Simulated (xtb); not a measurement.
# C3H10Sn (SMILES [H][Sn]([H])([CH3])[CH2]C): GFN2-xTB

What is the electronic atomisation energy of C3H10Sn at GFN2-xTB? 

The results are computed with xtb 6.7.1.

11 further runs of the same task are left out: 11 set aside as unsound or not needed.

### Step 1. Starting point

The species is C3H10Sn (14 atoms), meant as a singlet with charge 0. SMILES: `[H][Sn]([H])([CH3])[CH2]C`. Geometry: a GFN2-xTB relaxation, a rough one for these elements and not checked as a minimum. This is one conformer, not always the lowest.

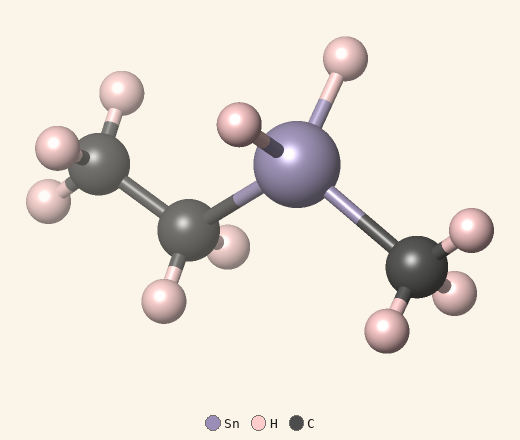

The structure, seen from a chosen angle (tin purple, hydrogen pink, carbon dark grey).

### Step 2. Energy and gradient at GFN2-xTB

Contents of .CHRG:

```
0
```

Contents of .UHF:

```
0
```

Contents of input.xyz:

```xyz
14
C3H10Sn
Sn     0.51495     0.76294     0.40704
H      0.60973     0.78258     2.08660
H      2.12634     0.79069    -0.07584
C     -0.48954     2.55470    -0.29007
H     -0.01944     3.43937     0.11944
H     -1.53013     2.54751     0.01120
H     -0.44465     2.61087    -1.37119
C     -0.45715    -1.06963    -0.27714
C      0.29082    -2.33679     0.08283
H     -0.57286    -1.00336    -1.35791
H     -1.45835    -1.09763     0.15045
H     -0.25245    -3.20616    -0.28501
H      1.28250    -2.34193    -0.35963
H      0.40025    -2.43317     1.15922
```

Started as:

```console
$ xtb --gfn2 --grad --parallel 1 -- input.xyz > out.txt 2> xtb.err
```

The program printed:

```text
* xtb version 6.7.1
[...]
          :  # basis functions                  32          :
[...]
          :  # electrons                        26          :
[...]
          :  Hamiltonian                  GFN2-xTB          :
[...]
          :  net charge                          0          :
          :  unpaired electrons                  0          :
[...]
   *** convergence criteria satisfied after 14 iterations ***
[...]
         ::                     SUMMARY                     ::
         :::::::::::::::::::::::::::::::::::::::::::::::::::::
         :: total energy             -13.568362440116 Eh    ::
         :: gradient norm              0.000944168133 Eh/a0 ::
         :: HOMO-LUMO gap              5.863128173637 eV    ::
         ::.................................................::
         :: SCC energy               -13.737262347246 Eh    ::
         :: -> isotropic ES            0.004353002187 Eh    ::
         :: -> anisotropic ES          0.003912949147 Eh    ::
         :: -> anisotropic XC          0.007966110155 Eh    ::
         :: -> dispersion             -0.007127583107 Eh    ::
         :: repulsion energy           0.168899907129 Eh    ::
         :: add. restraining           0.000000000000 Eh    ::
         :: total charge              -0.000000000000 e     ::
         :::::::::::::::::::::::::::::::::::::::::::::::::::::
[...]
        13        2.0000           -0.4036961             -10.9851 (HOMO)
        14                         -0.1882301              -5.1220 (LUMO)
[...]
     #   Z          covCN         q      C6AA      α(0)
     1  50 Sn       3.651     0.056   332.941    33.297
     2   1 H        0.931    -0.006     3.163     2.781
     3   1 H        0.931    -0.005     3.151     2.776
     4   6 C        3.653    -0.130    23.335     6.937
     5   1 H        0.926     0.034     2.530     2.487
     6   1 H        0.926     0.041     2.437     2.441
     7   1 H        0.926     0.041     2.436     2.441
     8   6 C        3.699    -0.076    22.115     6.725
     9   6 C        3.786    -0.095    22.332     6.731
    10   1 H        0.926     0.026     2.641     2.541
    11   1 H        0.926     0.026     2.638     2.540
    12   1 H        0.925     0.032     2.565     2.505
    13   1 H        0.925     0.028     2.610     2.526
    14   1 H        0.925     0.028     2.616     2.529
[...]
          | TOTAL ENERGY              -13.568362440116 Eh   |
          | GRADIENT NORM               0.000944168133 Eh/α |
          | HOMO-LUMO GAP               5.863128173637 eV   |
           -------------------------------------------------
[...]
```

Standard error:

```text
normal termination of xtb
```

Wall time 0.073 s (1 thread of Intel Xeon Platinum 8259CL at 2.50GHz (Skylake/Cascade Lake), shared host).

### Step 3. The C atom: a single-point energy at GFN2-xTB

Contents of mol.xyz:

```xyz
1

C      0.00000     0.00000     0.00000
```

Started as:

```console
$ xtb mol.xyz --gfn 2 -u 2 --sp > run.log
```

The program printed:

```text
* xtb version 6.7.1
[...]
          :  # basis functions                   4          :
[...]
          :  # electrons                         4          :
[...]
          :  Hamiltonian                  GFN2-xTB          :
[...]
          :  net charge                          0          :
          :  unpaired electrons                  2          :
[...]
   *** convergence criteria satisfied after 45 iterations ***
[...]
         ::                     SUMMARY                     ::
         :::::::::::::::::::::::::::::::::::::::::::::::::::::
         :: total energy              -1.793296371365 Eh    ::
         :: gradient norm              0.000000000000 Eh/a0 ::
         :: HOMO-LUMO gap              0.000000000000 eV    ::
         ::.................................................::
         :: SCC energy                -1.793296371365 Eh    ::
         :: -> isotropic ES           -0.025000000000 Eh    ::
         :: -> anisotropic ES          0.000000000000 Eh    ::
         :: -> anisotropic XC          0.000000000000 Eh    ::
         :: -> dispersion              0.000000000000 Eh    ::
         :: repulsion energy           0.000000000000 Eh    ::
         :: add. restraining           0.000000000000 Eh    ::
         :: total charge               0.000000000000 e     ::
         :::::::::::::::::::::::::::::::::::::::::::::::::::::
[...]
         3        0.6667           -0.4732266             -12.8772 (HOMO)
         4        0.6667           -0.4732266             -12.8772 (LUMO)
[...]
     #   Z          covCN         q      C6AA      α(0)
     1   6 C        0.000     0.000    49.264    12.336
 Mol. C6AA /au·bohr⁶  :         49.263764
 Mol. C8AA /au·bohr⁸  :       1424.793668
 Mol. α(0) /au        :         12.336204
[...]
molecular dipole:
                 x           y           z       tot (Debye)
 q only:        0.000       0.000       0.000
   full:        0.000       0.000       0.000       0.000
molecular quadrupole (traceless):
[...]
          | TOTAL ENERGY               -1.793296371365 Eh   |
          | GRADIENT NORM               0.000000000000 Eh/α |
          | HOMO-LUMO GAP               0.000000000000 eV   |
           -------------------------------------------------
[...]
```

Standard error:

```text
normal termination of xtb
```

Wall time 0.059 s (1 thread of Intel Xeon Platinum 8259CL at 2.50GHz (Skylake/Cascade Lake), shared host).

### Step 4. The H atom: the energy at GFN2-xTB

Contents of detailed.inp:

```
$chrg 0
$spin 1
$end
```

Contents of input.xyz:

```xyz
1
H
H      0.00000     0.00000     0.00000
```

Started as:

```console
$ xtb input.xyz --input detailed.inp > xtb.out 2> xtb.err
```

The program printed:

```text
* xtb version 6.7.1
[...]
          :  # basis functions                   1          :
[...]
          :  # electrons                         1          :
[...]
          :  Hamiltonian                  GFN2-xTB          :
[...]
          :  net charge                          0          :
          :  unpaired electrons                  1          :
[...]
   *** convergence criteria satisfied after 3 iterations ***
[...]
         ::                     SUMMARY                     ::
         :::::::::::::::::::::::::::::::::::::::::::::::::::::
         :: total energy              -0.393482763936 Eh    ::
         :: gradient norm              0.000000000000 Eh/a0 ::
         :: HOMO-LUMO gap              0.000000000000 eV    ::
         ::.................................................::
         :: SCC energy                -0.393482763936 Eh    ::
         :: -> isotropic ES            0.000000000000 Eh    ::
         :: -> anisotropic ES          0.000000000000 Eh    ::
         :: -> anisotropic XC          0.000000000000 Eh    ::
         :: -> dispersion              0.000000000000 Eh    ::
         :: repulsion energy           0.000000000000 Eh    ::
         :: add. restraining           0.000000000000 Eh    ::
         :: total charge               0.000000000000 e     ::
         :::::::::::::::::::::::::::::::::::::::::::::::::::::
[...]
         1        1.0000           -0.3934828             -10.7072 (HOMO)
      -------------------------------------------------------------
[...]
     #   Z          covCN         q      C6AA      α(0)
     1   1 H        0.000     0.000     7.620     5.048
 Mol. C6AA /au·bohr⁶  :          7.620475
 Mol. C8AA /au·bohr⁸  :         92.118965
 Mol. α(0) /au        :          5.047619
[...]
molecular dipole:
                 x           y           z       tot (Debye)
 q only:        0.000       0.000       0.000
   full:        0.000       0.000       0.000       0.000
molecular quadrupole (traceless):
[...]
          | TOTAL ENERGY               -0.393482763936 Eh   |
          | GRADIENT NORM               0.000000000000 Eh/α |
          | HOMO-LUMO GAP              10.707211000000 eV   |
           -------------------------------------------------
[...]
```

Standard error:

```text
normal termination of xtb
```

It took 0.063 s on 1 thread of Intel Xeon Platinum 8259CL at 2.50GHz (Skylake/Cascade Lake), shared host.

### Step 5. The Sn atom: the energy at GFN2-xTB

Contents of coord:

```
$coord angs
     0.0000000     0.0000000     0.0000000  Sn
$end
```

Run the same way, it converges to -2.01108 Eh (log not shown).

### Step 6. Results

At GFN2-xTB:

```
                                quantity          value
                  molecule: total energy   -13.56836 Eh
                 molecule: dipole moment         1.64 D
                   molecule: HOMO energy      -10.99 eV
                   molecule: LUMO energy       -5.12 eV
                 molecule: HOMO–LUMO gap        5.86 eV
             molecule: dispersion energy  -18.71 kJ/mol
      molecule: largest force on an atom     0.023 eV/Å
molecule: mean polarisability (D4 model)     79.3 bohr³
                    C atom: total energy    -1.79330 Eh
                   C atom: dipole moment         0.00 D
     C atom: HOMO energy (partly filled)      -12.88 eV
                     C atom: LUMO energy      -12.88 eV
  C atom: mean polarisability (D4 model)     12.3 bohr³
                    H atom: total energy    -0.39348 Eh
                   H atom: dipole moment         0.00 D
     H atom: HOMO energy (partly filled)      -10.71 eV
  H atom: mean polarisability (D4 model)      5.0 bohr³
                   Sn atom: total energy    -2.01108 Eh
                  Sn atom: dipole moment         0.00 D
    Sn atom: HOMO energy (partly filled)       -7.37 eV
                    Sn atom: LUMO energy       -7.37 eV
 Sn atom: mean polarisability (D4 model)     57.3 bohr³
           electronic atomisation energy      61.023 eV
```

What this shows: The method runs without spin polarisation, so open shells lack the exchange term that lowers high spin: such energies come out too high. Taking the molecule apart into free atoms costs 61.02 eV (1407 kcal/mol), before zero-point energy and without spin-orbit coupling. Tight-binding and semi-empirical models aren't fitted to free atoms, so this value can be far from the true one.
